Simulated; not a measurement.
# ScAs seen along its three axes

ScAs (space group P6₃/mmc, No. 194); a = 3.999 Å and c = 5.913 Å. Cell and atoms were relaxed with PBE.

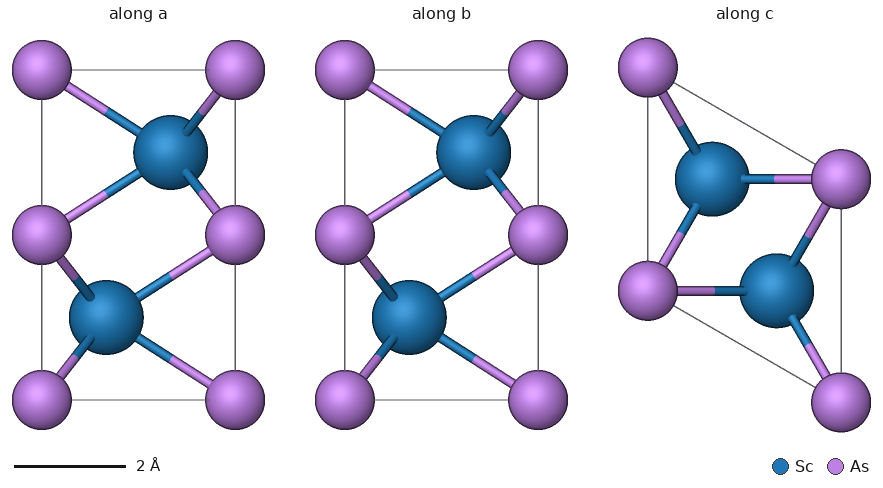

Down c the outline of the cell is a rhombus with angles of 60° and 120°, 4.00 Å on a side. The other two views show the cell's height c = 5.91 Å.

Atoms that lie behind one another merge in such a view: the 14 balls drawn show at 8 places down a, 8 places down b and 6 places down c.

The structure was constructed for the calculation and doesn't come from an experiment.

Measured cost: 2.1 min on 4 threads of Arm Neoverse V2, shared host (cell relaxation, PBE, ScAs, 4 atoms, k-mesh 12×12×6, cutoff 420 eV).
